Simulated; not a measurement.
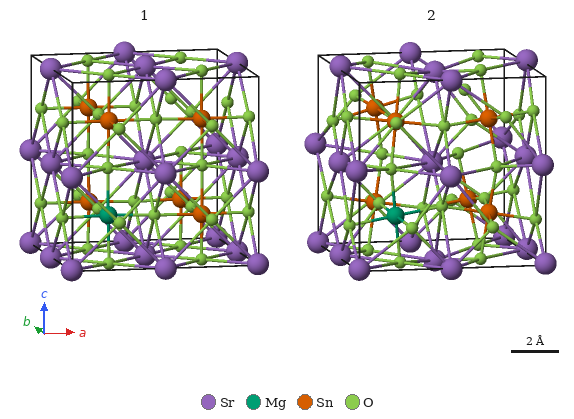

Two geometries of a defect cell of composition Sr$_{8}$MgSn$_{6}$O$_{24}$, drawn at one scale. One is the start of a relaxation, the other its converged end. A ball-and-stick model of the cell of the calculation, seen slightly off an axis.

Method: DFT, PBEsol, PAW, plane waves. Settings: plane-wave cutoff 420 eV; k-point mesh 1 × 1 × 1; mesh shifted by (0.25, 0.25, 0.25); collinear spin; atoms relaxed in a fixed cell; force threshold 0.03 eV/Å; at most 80 steps.

Question: Which geometry has the lower energy?

Answer: Structure 2 is the relaxed one. The energy falls by 1.916 eV per cell of the calculation in 16 geometry steps. The largest force component goes from 1.7 to 0.026 eV/Å. The largest move is that of an O atom, 0.61 Å along [1 −2 −3]. By element the largest moves are O 0.61 Å, Sr 0.40 Å, Sn 0.06 Å, Mg 0.03 Å. The cell stays as it was. Among the contacts that change: O–Sr 2.835 → 3.512 Å, O–Sr 2.899 → 3.567 Å, O–Sr 2.840 → 3.496 Å, O–Sr 2.909 → 3.556 Å. Bond angles that change, for instance: Sn–O–Sn 179.6° → 153.5°, Sn–O–Sn 177.5° → 153.5°, Sn–O–Sn 178.7° → 155.0°. Cost: 2.4 min on 7 threads of Arm Neoverse-V2, peak memory 1.6 GiB.

Limits of the set-up: the periodic images lie only 8.1 Å apart, so the values are limited by the cell's size.
